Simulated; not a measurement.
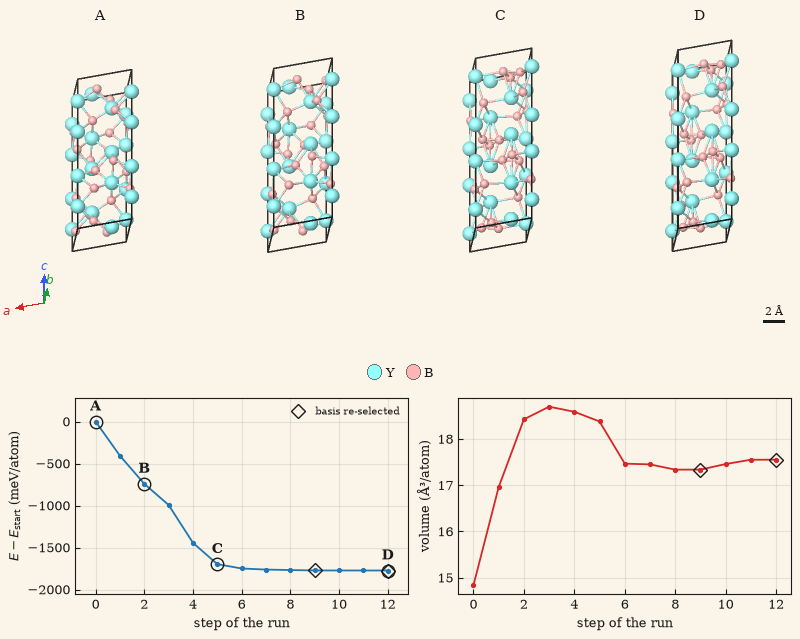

Frames of a relaxation of solid Y2B3 (built on the corundum_167 type) (coarse preliminary run), marked on the history of the run. The picture is a ball-and-stick view of the conventional cell (3 times the calculation's cell), seen from a free direction. Lengths and directions refer to the drawn axes.

Case: corundum type (R-3c, No. 167).

These are results of DFT PBE, scalar-relativistic, plane waves, PAW, not measurements. Set-up: plane-wave cutoff 420 eV; k-point mesh 6 × 6 × 6; occupations gaussian; smearing width 0.1 eV; no spin polarisation; cell and atoms relaxed; force threshold 0.04 eV/Å; at most 70 steps.

Describe the path.

Answer. Over 10 accepted moves (12 points after the start) the energy falls by 1774 meV per atom. Largest force component: 1.6 eV/Å at the start, 0.00026 eV/Å at the end. Pressure: 32.64 GPa at the start and −0.01 GPa at the end. At 2 points the geometry stayed and the basis and grid were re-selected for the new cell (energy shift of 4.7 meV per atom at most each time). The largest moves relative to the cell, 0.78 Å, are those of B atoms. By element the largest moves are B 0.78 Å, Y 0.63 Å. The volume changes by +18.3 %, with a = b 5.731 → 5.699 Å (−0.6 %), c 15.646 → 18.722 Å (+19.7 %). Among the contacts that change: Y–Y 3.197 → 5.088 Å, B–B 3.040 → 1.667 Å, Y–Y 3.361 → 3.834 Å, Y–Y 3.875 → 3.486 Å. New near contacts form: B–B (3.04 → 1.67 Å). Bond angles that change, for instance: Y–B–Y 84.7° → 138.6°, B–Y–B 164.2° → 122.4°, Y–B–Y 120.4° → 85.5°. The space group stays R-3c (No. 167). The run took 76 s on 1 thread of Intel(R) Xeon(R) 6975P-C (Granite Rapids) (shared host), peak memory 0.59 GiB. Energy changes below include the shifts from bases selected anew. From step 0 to 2: B atoms move most (0.29 Å), volume +24.2 %, energy −741 meV per atom. From step 2 to 5: B atoms move most (0.61 Å), volume −0.2 %, energy −957 meV per atom. From step 5 to 12: Y atoms move most (0.12 Å), volume −4.5 %, energy −75.5 meV per atom.

```tsv
step	E − E(0), meV/atom	largest force component, eV/Å	pressure, GPa	volume, Å³/atom	note
0	0.00	1.5524	32.64	14.834	
1	-406.94	1.7039	14.23	16.957	
2	-741.42	1.7063	1.62	18.424	
3	-993.35	2.0507	-3.69	18.698	
4	-1443.99	2.9516	-7.65	18.588	
5	-1698.05	1.5612	-4.92	18.378	
6	-1749.67	0.8820	0.42	17.466	
7	-1762.51	0.4424	0.28	17.451	
8	-1768.20	0.0384	0.14	17.337	
9	-1772.95	0.0395	0.41	17.337	same geometry, new basis
10	-1773.36	0.0302	0.12	17.458	
11	-1773.49	0.0005	-0.01	17.552	
12	-1773.60	0.0003	-0.01	17.552	same geometry, new basis
```
